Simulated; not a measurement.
# Simulated STM of In2SSe, 2 layers, AA'

Aim: Tersoff-Hamann images and vacuum spectra of In2SSe, 2 layers, AA'.

Main program and level: unnamed code; plane-wave DFT, LDA, built-in PAW, in the first sound run; inputs show where later runs differ.

### Step 1. Starting point

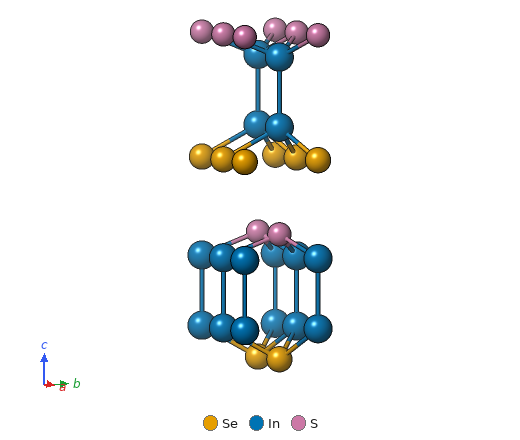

The cell as given, from the side, with the c axis up (selenium orange, indium blue, sulfur pink). 2×1×1 cells are drawn. Bonds to atoms that aren't drawn are left out. Some periodic images of atoms are drawn too.

The cell holds 8 atoms: 2 Se, 4 In and 2 S. Its edges and angles: a = 4.017 Å, b = 4.017 Å, c = 57.361 Å, α = 90.0°, β = 90.0°, γ = 120.0°. Vacuum lies along c.

### Step 2. Relaxation

The starting cell is a guess, so the in-plane lattice and the atoms are relaxed first, with the slab cut off from its images along the normal.

Contents of input.yaml:

```yaml
crystal:
  lattice:
    - [4.017, 0.0, 0.0]
    - [-2.0085, 3.478824047, 0.0]
    - [0.0, 0.0, 57.3609676839]
  atoms:
    - { symbol: Se, position: [0.3333333333, 0.6666666667, 0.3852794137] }
    - { symbol: In, position: [0.0, 0.0, 0.4076305546] }
    - { symbol: In, position: [0.0, 0.0, 0.4571415743] }
    - { symbol: S, position: [0.3333333333, 0.6666666667, 0.4734139771] }
    - { symbol: Se, position: [0.0, 0.0, 0.5265860229] }
    - { symbol: In, position: [0.3333333333, 0.6666666667, 0.5489371638] }
    - { symbol: In, position: [0.3333333333, 0.6666666667, 0.5984481835] }
    - { symbol: S, position: [0.0, 0.0, 0.6147205863] }
  periodic: [true, true, false]
kpoints:
  mp_grid: { grid: [8, 8, 1] }
hamiltonian:
  xc: lda
scf:
  occupations: { method: fermi_dirac, width: 0.05 }
  convergence: { dr2_threshold: 1.0e-09 }
relax:
  f_tol: 0.015
  max_steps: 90
  cell: {}
output:
  write_potential: true
  write_density: true
  volumetric_format: npy
```

Started as:

```sh
> dft run input.yaml --threads 2 --pin off --max-ram 3072MiB --backend cpu --events-out ev --progress --plain --runs-dir out
```

Numbers of over 12 decimals in the logs are rounded to 6 here.

The log of the run:

```text
Warning: relax.cell: scf.convergence.dr2_threshold = 1e-9 eV is looser than the 1.49133972258e-10 eV advised for a relaxation that steers and ends on the stress (1e-10 eV for each atom of the cell: 8, times the square of relax.cell.stress_2d_tol = 0.05 N/m over 23.2 Å (the atoms' height at the walk's start and 5 Å past either face), 2.159e-2 GPa, over a crystal's default 0.05). What an SCF threshold leaves in a stress goes as its square root, and in the free energy as the threshold itself, and one threshold admits the most on a small cell: [figures from the program's tests cut] Set scf.convergence.dr2_threshold to 1.49133972258e-10 eV or tighter. [rest of the remark cut]
Engine: dft, aarch64-unknown-linux-gnu
Pseudopotentials: kind: paw
Pseudopotential: Se, paw, valence charge 16, recommended cutoff 420 eV (normal), Se.paw
Pseudopotential: In, paw, valence charge 13, recommended cutoff 420 eV (normal), In.paw
Pseudopotential: S, paw, valence charge 6, recommended cutoff 420 eV (normal), S.paw
Functional definition: SPW92
  exchange = slater_x
  correlation = pw_c
Crystal: 8 atoms, lattice volume = 801.587 Å³
Basis set: ecut = 420 eV, 15743 PW (Γ)
Bands: 58, of which v1, the nominal top of the filled ones, is band 48 counted from 1 (47 counted from 0)
Symmetry: 6 space group operations
Space group: P3m1 (ITA 156), of the structure as read, at distance tolerance 9.3e-5 Å
k-points: 10 of 64 (time reversal used)
Non-local potential: Se, projectors of the file, l = 0: 2, l = 1: 2, l = 2: 3, l = 3: 1
Non-local potential: In, projectors of the file, l = 0: 2, l = 1: 2, l = 2: 2, l = 3: 2
Non-local potential: S, projectors of the file, l = 0: 2, l = 1: 2, l = 2: 2
PAW form: soft (Blöchl's): semilocal exchange-correlation on the pseudo side does not see the compensation charge
PAW frozen core: Se, regenerated for the run's functional, and the local potential with it (the file was generated under x = pbe(κ = 0.804, μ = 0.219515), c = pbe(β = 0.066725))
PAW frozen core: In, regenerated for the run's functional, and the local potential with it (the file was generated under x = pbe(κ = 0.804, μ = 0.219515), c = pbe(β = 0.066725))
PAW frozen core: S, regenerated for the run's functional, and the local potential with it (the file was generated under x = pbe(κ = 0.804, μ = 0.219515), c = pbe(β = 0.066725))
PAW one-centre angular grid: Se, 590 points (default); XC on 64 Gauss nodes
PAW one-centre angular grid: In, 590 points (default); XC on 64 Gauss nodes
PAW one-centre angular grid: S, 110 points (default); XC on 64 Gauss nodes
Initial density: superposition of atomic densities (neutral atoms: chi_scale 0, normalization atom), corrected by the library's trained network
Initial wavefunctions: pseudopotential atomic-orbital guess
Functional: x = slater, c = lda
SCF iter   1: F=—  HF=-34337.820908 eV  |F-HF|=—  |Δ(HF+E_count)|=         —  Δρ=4.08e-3  dr2=2.55e-1  ethr=1.77e-3  ⟨swp⟩=14.2  Hψ=3245  notcnv=0  defer=5
preconditioner: auto → Resta (q_TF=auto, 1.915 Å⁻¹)  ε∞=1.7  [insulator: Δε(μ)=0.567 eV  Ē_g=13.434 eV  σ=0.050 eV  W_gap=0.99  n_scr=100 (ndim 8)  ℏωp=11.4 eV  f_vac=0.709  D(μ)=0.01/eV (n_scr^D=0)  ε∞_Penn≈1.7  vacuum switching on, ρ_ref=1.3e-2 e/Å³]
SCF iter   2: F=—  HF=-34337.826430 eV  |F-HF|=—  |Δ(HF+E_count)|=   5.52e-3  Δρ=2.46e-3  dr2=5.94e-1  ethr=2.66e-4  ⟨swp⟩=5.7  Hψ=1362  notcnv=0  defer=37
SCF iter   3: F=—  HF=-34337.783273 eV  |F-HF|=—  |Δ(HF+E_count)|=   4.32e-2  Δρ=1.56e-3  dr2=1.31e-1  ethr=2.66e-4  ⟨swp⟩=4.5  Hψ=1038  notcnv=0  defer=44
SCF iter   4: F=—  HF=-34337.772655 eV  |F-HF|=—  |Δ(HF+E_count)|=   1.06e-2  Δρ=8.13e-4  dr2=1.06e-2  ethr=1.37e-4  ⟨swp⟩=2.5  Hψ=709  notcnv=0  defer=44
SCF iter   5: F=—  HF=-34337.771739 eV  |F-HF|=—  |Δ(HF+E_count)|=   9.16e-4  Δρ=3.95e-4  dr2=6.24e-3  ethr=1.11e-5  ⟨swp⟩=2.5  Hψ=993  notcnv=0  defer=45
SCF iter   6: F=—  HF=-34337.771241 eV  |F-HF|=—  |Δ(HF+E_count)|=   4.98e-4  Δρ=2.10e-4  dr2=2.55e-4  ethr=6.50e-6  ⟨swp⟩=2.0  Hψ=603  notcnv=0  defer=45
SCF iter   7: F=—  HF=-34337.771281 eV  |F-HF|=—  |Δ(HF+E_count)|=   4.06e-5  Δρ=7.23e-5  dr2=1.36e-4  ethr=2.66e-7  ⟨swp⟩=3.0  Hψ=992  notcnv=0  defer=45
SCF iter   8: F=—  HF=-34337.771259 eV  |F-HF|=—  |Δ(HF+E_count)|=   2.23e-5  Δρ=2.89e-5  dr2=1.69e-5  ethr=1.42e-7  ⟨swp⟩=2.9  Hψ=771  notcnv=0  defer=45
SCF iter   9: F=—  HF=-34337.771253 eV  |F-HF|=—  |Δ(HF+E_count)|=   5.67e-6  Δρ=7.80e-6  dr2=9.55e-7  ethr=1.77e-8  ⟨swp⟩=2.8  Hψ=1004  notcnv=0  defer=45
SCF iter  10: F=—  HF=-34337.771420 eV  |F-HF|=—  |Δ(HF+E_count)|=   1.67e-4  Δρ=3.39e-6  dr2=1.14e-7  ethr=9.95e-10  ⟨swp⟩=2.8  Hψ=1020  notcnv=0  defer=45
SCF iter  11: F=—  HF=-34337.771420 eV  |F-HF|=—  |Δ(HF+E_count)|=   1.90e-8  Δρ=1.19e-6  dr2=2.06e-8  ethr=1.18e-10  ⟨swp⟩=2.9  Hψ=1055  notcnv=0  defer=45
SCF iter  12: F=—  HF=-34337.771420 eV  |F-HF|=—  |Δ(HF+E_count)|=  9.53e-10  Δρ=3.06e-7  dr2=2.90e-9  ethr=2.15e-11  ⟨swp⟩=2.9  Hψ=990  notcnv=0  defer=45
SCF iter  13: F=—  HF=-34337.771420 eV  |F-HF|=—  |Δ(HF+E_count)|=  1.46e-10  Δρ=2.02e-7  dr2=4.25e-9  ethr=1.04e-12  ⟨swp⟩=10.8  Hψ=4045  notcnv=0
SCF iter  14: F=-34337.771420 eV  HF=-34337.771420 eV  |F-HF|=9.90e-10  |Δ(HF+E_count)|=  3.13e-10  Δρ=8.09e-8  dr2=5.12e-10  ethr=1.04e-12  ⟨swp⟩=7.4  Hψ=3358  notcnv=0
SCF 1 converged in 14 iterations: F = -34337.771420 eV  dr2 = 5.12e-10
  greatest PAW one-centre occupation: 1.000 electrons in one spin orbital (limit 2), on the Se atom at site 4 (counted from 0), in its partial waves of l = 2
relax step   1: F+E_penalty+E_count = -34337.77142014 eV  Δ(F+E_penalty+E_count) = +0.000e0 eV  max|allowed force component| = 9.990e-1 eV/Å  Δτ_max = 0.0000 Å  P = -3.064 N/m  Ω = 801.587 Å³  fix = [c, alpha, beta]  reactions: c -0.000 N/m  (14 SCF iters, accepted)
Crystal: 8 atoms, lattice volume = 770.564 Å³
Basis set: ecut = 420 eV, 15239 PW (Γ)
Initial density: handed on by an earlier stage of this run
Initial wavefunctions: those handed on with the density
iter 1 solved again at ethr=3.10e-4 eV; its pass at ethr=3.10e-3 eV (dr2=2.98e-1 eV) is discarded
SCF iter   1: F=—  HF=-34337.902439 eV  |F-HF|=—  |Δ(HF+E_count)|=         —  Δρ=3.61e-3  dr2=2.96e-1  ethr=3.10e-4  ⟨swp⟩=3.5  Hψ=3646  notcnv=0
preconditioner: auto → Resta (q_TF=auto, 1.928 Å⁻¹)  ε∞=1.7  [insulator: Δε(μ)=1.086 eV  Ē_g=13.616 eV  σ=0.050 eV  W_gap=1.00  n_scr=100 (ndim 8)  ℏωp=11.7 eV  f_vac=0.711  D(μ)=0.00/eV (n_scr^D=0)  ε∞_Penn≈1.7  vacuum switching on, ρ_ref=1.3e-2 e/Å³]
[...]
SCF iter  12: F=—  HF=-34338.018167 eV  |F-HF|=—  |Δ(HF+E_count)|=  4.95e-10  Δρ=4.15e-7  dr2=6.42e-9  ethr=1.44e-11  ⟨swp⟩=2.8  Hψ=846  notcnv=0  defer=33
SCF iter  13: F=—  HF=-34338.018167 eV  |F-HF|=—  |Δ(HF+E_count)|=  4.44e-10  Δρ=3.01e-7  dr2=8.30e-9  ethr=6.69e-12  ⟨swp⟩=2.8  Hψ=775  notcnv=0  defer=33
SCF iter  14: F=—  HF=-34338.018167 eV  |F-HF|=—  |Δ(HF+E_count)|=  4.44e-10  Δρ=1.77e-7  dr2=2.69e-9  ethr=6.69e-12  ⟨swp⟩=1.3  Hψ=594  notcnv=0  defer=33
SCF iter  15: F=-34338.018167 eV  HF=-34338.018167 eV  |F-HF|=5.75e-10  |Δ(HF+E_count)|=  2.47e-10  Δρ=4.73e-8  dr2=1.47e-10  ethr=1.04e-12  ⟨swp⟩=9.9  Hψ=3655  notcnv=0
SCF 3 converged in 15 iterations: F = -34338.018167 eV  dr2 = 1.47e-10
relax step   3: F+E_penalty+E_count = -34338.01816679 eV  Δ(F+E_penalty+E_count) = -1.631e-1 eV  max|allowed force component| = 2.212e-1 eV/Å  Δτ_max = 0.1933 Å  P = -0.872 N/m  Ω = 754.692 Å³  energy of the carried Pulay correction = +2.121e-3 eV  fix = [c, alpha, beta]  reactions: c -0.000 N/m  (15 SCF iters, accepted)
[...]
relax step   4: F+E_penalty+E_count = -34338.03582073 eV  Δ(F+E_penalty+E_count) = -1.765e-2 eV  max|allowed force component| = 4.677e-2 eV/Å  Δτ_max = 0.0666 Å  P = -0.148 N/m  Ω = 752.182 Å³  energy of the carried Pulay correction = +2.239e-3 eV  fix = [c, alpha, beta]  reactions: c -0.000 N/m  (13 SCF iters, accepted)
[...]
relax step   5: F+E_penalty+E_count = -34338.03778049 eV  Δ(F+E_penalty+E_count) = -1.960e-3 eV  max|allowed force component| = 5.191e-3 eV/Å  Δτ_max = 0.0347 Å  P = -0.011 N/m  Ω = 750.372 Å³  energy of the carried Pulay correction = +2.323e-3 eV  fix = [c, alpha, beta]  reactions: c -0.000 N/m  (11 SCF iters, accepted)
[...]
relax step   6: F+E_penalty+E_count = -34338.03798988 eV  Δ(F+E_penalty+E_count) = -2.094e-4 eV  max|allowed force component| = 6.419e-3 eV/Å  Δτ_max = 0.0160 Å  P = -0.012 N/m  Ω = 749.941 Å³  energy of the carried Pulay correction = +2.344e-3 eV  fix = [c, alpha, beta]  reactions: c -0.000 N/m  (10 SCF iters, accepted)
Initial wavefunctions: pseudopotential atomic-orbital guess (no wavefunctions were taken with the density)
iter 1 solved again at ethr=1.94e-7 eV; its pass at ethr=3.10e-3 eV (dr2=1.86e-4 eV) is discarded
SCF iter   1: F=—  HF=-34338.035639 eV  |F-HF|=—  |Δ(HF+E_count)|=         —  Δρ=3.80e-5  dr2=1.73e-6  ethr=1.94e-7  ⟨swp⟩=6.5  Hψ=6043  notcnv=0
SCF iter   2: F=—  HF=-34338.035797 eV  |F-HF|=—  |Δ(HF+E_count)|=   1.58e-4  Δρ=1.84e-5  dr2=4.71e-7  ethr=1.81e-9  ⟨swp⟩=3.2  Hψ=1342  notcnv=0
SCF iter   3: F=—  HF=-34338.035797 eV  |F-HF|=—  |Δ(HF+E_count)|=   1.89e-7  Δρ=5.41e-6  dr2=9.37e-7  ethr=4.91e-10  ⟨swp⟩=3.0  Hψ=976  notcnv=0
SCF iter   4: F=—  HF=-34338.035797 eV  |F-HF|=—  |Δ(HF+E_count)|=   3.75e-8  Δρ=3.28e-6  dr2=5.09e-7  ethr=4.91e-10  ⟨swp⟩=2.2  Hψ=690  notcnv=0
SCF iter   5: F=—  HF=-34338.035797 eV  |F-HF|=—  |Δ(HF+E_count)|=   3.54e-8  Δρ=1.44e-6  dr2=9.03e-8  ethr=4.91e-10  ⟨swp⟩=1.5  Hψ=617  notcnv=0
SCF iter   6: F=—  HF=-34338.035797 eV  |F-HF|=—  |Δ(HF+E_count)|=   7.44e-9  Δρ=3.77e-7  dr2=5.59e-9  ethr=9.41e-11  ⟨swp⟩=2.0  Hψ=771  notcnv=0
SCF iter   7: F=-34338.035797 eV  HF=-34338.035797 eV  |F-HF|=1.54e-9  |Δ(HF+E_count)|=  2.47e-10  Δρ=1.28e-7  dr2=9.41e-11  ethr=1.04e-12  ⟨swp⟩=13.0  Hψ=4915  notcnv=0
SCF 7 converged in 7 iterations: F = -34338.035797 eV  dr2 = 9.41e-11
relax step   7: F+E_penalty+E_count = -34338.03579724 eV  Δ(F+E_penalty+E_count) = +2.193e-3 eV  max|allowed force component| = 6.013e-3 eV/Å  Δτ_max = 0.0000 Å  P = -0.016 N/m  Ω = 749.941 Å³  fix = [c, alpha, beta]  reactions: c -0.000 N/m  stress off target by 1.57e-2 N/m on what of the cell is left free  SCF on the basis re-selected at this cell (its energy is not comparable with the rows above)  (7 SCF iters)
basis re-selected at this cell: Δ(F+E_penalty+E_count) = +2.193e-3 eV, ΔP = -0.004 N/m vs the last step (what re-selecting the basis moved, of the pressure what is left beyond the Pulay correction that the steps carried, after the strain that the cell walked since its last selection, with what the two solves' SCF thresholds leave and, on support functions, any second-order correction that the steps lacked; it is no m [...]
WARN: The output density's exchange-correlation potential varies sharply where the density is thin. Do not read a vacuum level from v_tot or v_xc, or from such a field of the output density. On a cell that repeats whose density bears no net charge and no dipole along the vacuum's axis use v_es (v_loc + v_h of the components); under efield.dipole_correction with no amplitude use v_es + v_field, which holds any externa [...]
SCF converged after 7 iterations
Free energy (F): -34338.035797 eV
Harris-Foulkes:  -34338.035797 eV  (|F-HF|=1.54e-9)
Internal energy: -34338.035796 eV  (E = F + TS)
E sigma→0 (E₀):  -34338.035797 eV
Entropy (-TS):   -0.000001 eV (-0.000 meV/atom)
Fermi energy:    -5.378763 eV
--- Per-component energies (eV) ---
  E_band       = -2257.231518
  E_kinetic    = 1428.947011
  E_local      = -592974.397084  (includes V_loc(G=0)·N_el)
  E_nonlocal   = 362.423083
  E_hartree    = 295250.818719
  E_xc         = -1252.980138
  E_vxc        = -775.835137  (∫ρ·V_xc dr)
  E_paw        = -20854.972981  (= ΣΔE_a)
  E_vpaw       = -800.004610  (= ΣTr[D̂ρ^β])
  E_aug_tail   = -0.001105  (compensation charges beyond the density's cutoff)
  E_ewald      = 283696.247434
  E_core_change = 5.879265  (= ΣΔE_core)
  E_smearing   = -0.000001  (= −TS)
  E_closure    = 0.000000  (closes the sum)
  Σ components = -34338.035797   (vs F -34338.035797, Δ=0.00e0)
--- Forces (eV/Å), atoms counted from 1 ---
  atom   1  Se     0.00000000     0.00000000     0.00564255
  atom   2  In    -0.00000000    -0.00000000    -0.00396888
  atom   3  In    -0.00000000    -0.00000000    -0.00522641
  atom   4  S      0.00000000     0.00000000     0.00041550
  atom   5  Se    -0.00000000    -0.00000000     0.00112537
  atom   6  In     0.00000000     0.00000000     0.00296871
  atom   7  In     0.00000000     0.00000000    -0.00364670
  atom   8  S     -0.00000000    -0.00000000    -0.00027448
  max |Σ_I F_I| component: 2.96e-3 eV/Å
--- 2D stress c σ (N/m, compression-positive) ---
       -0.015716      -0.000000      -0.000000
       -0.000000      -0.015716       0.000000
       -0.000000       0.000000      -0.000000
  P = ½ c Tr σ = -0.0157 N/m
--- Band table (eV; the first three rows and the last of 10) ---
  k-point 0: bands = [... 44 lower, -6.5568, -6.4380, -6.4380, -6.0883, -4.8397, -4.1485, -3.3709, -3.1407, ... 6 higher]
  k-point 1: bands = [... 44 lower, -6.7586, -6.6327, -6.5762, -6.0134, -4.0952, -3.6755, -2.6894, -2.4811, ... 6 higher]
  k-point 2: bands = [... 44 lower, -7.1846, -7.0461, -6.5252, -6.2690, -3.5667, -3.4222, -3.3315, -3.0757, ... 6 higher]
  k-point 9: bands = [... 44 lower, -7.8921, -7.8127, -7.3606, -7.1603, -3.8803, -3.5913, -3.1230, -2.8753, ... 6 higher]
  the weakly bound empty levels are not read free of the cell's end (no_gap_told)
--- Relaxed structure (6 steps of the walk, 6 accepted, 1 SCFs on fresh bases) ---
  F+E_penalty+E_count = -34338.03579724 eV   max|allowed force component| = 6.013e-3 eV/Å   (the final SCF, on the basis selected at the relaxed cell)
  cell:  # Å, volume = 749.9414 Å³
    - [3.885439, 0.0, 0]
    - [-1.942720, 3.364889, 0]
    - [0, 0, 57.3609676839]
  atoms:
    - { symbol: Se, position: [0.333333, 0.666667, 0.384913] }
    - { symbol: In, position: [3.2838910951775023e-19, -2.775557561562892e-17, 0.407810] }
    - { symbol: In, position: [-2.7900579328434137e-18, -2.7755575615628914e-17, 0.455617] }
    - { symbol: S, position: [0.333333, 0.666667, 0.475440] }
    - { symbol: Se, position: [-9.561764371981557e-19, -2.775557561562891e-17, 0.526064] }
    - { symbol: In, position: [0.333333, 0.666667, 0.548976] }
    - { symbol: In, position: [0.333333, 0.666667, 0.596785] }
    - { symbol: S, position: [3.35425449806211e-18, -2.775557561562892e-17, 0.616553] }
```

Elapsed: 6.4 min, on 2 threads of Arm Neoverse N1, shared host; peak memory 1 GiB; 13 min of CPU time.

Relaxation path:

```csv
step,energy less that of the first step (eV),largest force component (eV/Å),volume (Å³)
1,0.0000,0.9990,801.59
2,-0.0837,1.3078,770.56
3,-0.2467,0.2212,754.69
4,-0.2644,0.0468,752.18
5,-0.2664,0.0052,750.37
6,-0.2666,0.0064,749.94
7*,-0.2644,0.0060,749.94
```

Relaxation steps marked * repeat the geometry before them on a plane-wave basis chosen anew for their cell, so energy and pressure can jump there.

Forces are held to the 6 operations that the run works with; a distortion that breaks them can't arise in this run.

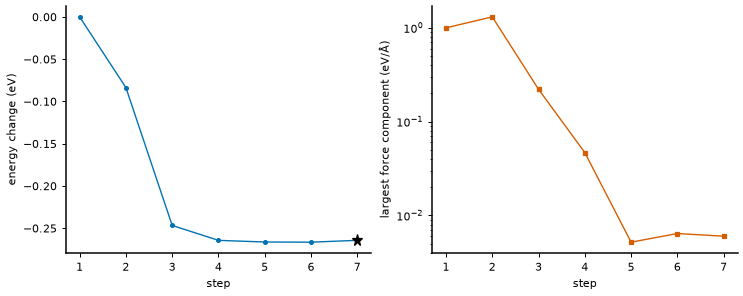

Energy and largest force along the relaxation. Stars mark steps on a basis chosen anew.

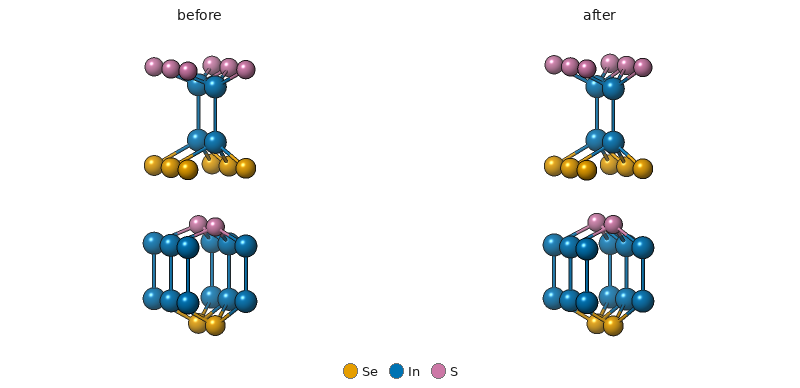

Before and after, at one scale. Bonds to atoms that aren't drawn are left out.

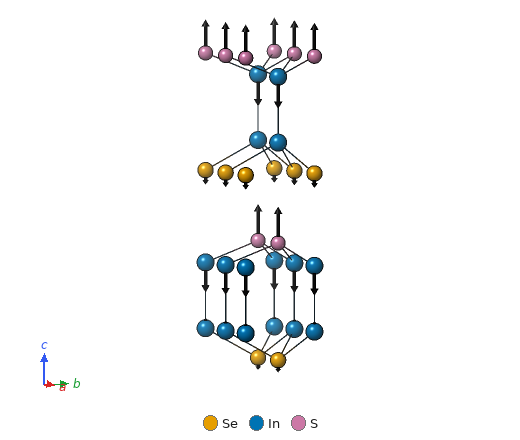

Displacements in the relaxation, exaggerated, measured against the changing cell; the longest in the cell stands for 0.12 Å. Bonds to atoms that aren't drawn are left out. 2×1×1 cells are drawn. Some periodic images of atoms are drawn too.

```csv
cell as run,before,after,change
a (Å),4.017,3.885,-3.3 %
b (Å),4.017,3.885,-3.3 %
```

The atoms that moved most (Å, along periodic axes as changes of fractional coordinates times the final cell, across vacuum about the mean position):

```csv
atom,dx,dy,dz,length
S4,0.000,0.000,0.116,0.116
S8,0.000,0.000,0.105,0.105
In7,0.000,0.000,-0.095,0.095
In3,0.000,0.000,-0.087,0.087
Se5,0.000,0.000,-0.030,0.030
Se1,0.000,0.000,-0.021,0.021
In2,0.000,0.000,0.010,0.010
```

Final coordinates:

```cif
data_structure
_symmetry_space_group_name_H-M 'P 1'
_symmetry_Int_Tables_number 1
_cell_length_a 3.8854
_cell_length_b 3.8854
_cell_length_c 57.3610
_cell_angle_alpha 90.000
_cell_angle_beta 90.000
_cell_angle_gamma 120.000
_cell_volume 749.94
loop_
_atom_site_label
_atom_site_type_symbol
_atom_site_fract_x
_atom_site_fract_y
_atom_site_fract_z
_atom_site_occupancy
Se1 Se 0.33333 0.66667 0.38491 1
In2 In 0.00000 0.00000 0.40781 1
In3 In 0.00000 0.00000 0.45562 1
S4 S 0.33333 0.66667 0.47544 1
Se5 Se 0.00000 0.00000 0.52606 1
In6 In 0.33333 0.66667 0.54898 1
In7 In 0.33333 0.66667 0.59678 1
S8 S 0.00000 0.00000 0.61655 1
```

The lattice constant a goes from 4.017 to 3.885 Å.

(Part 1 of 3 ends here.)

[Logs are printed without paths, hosts, clocks, repeated set-up lines and the standing remarks that a program may print on its own settings, such as how far it seeks lower states.]

[Hosts, paths, dates, database ids (printed as entryN), source tags and the programs' standing remarks are cut or masked in the printed files.]
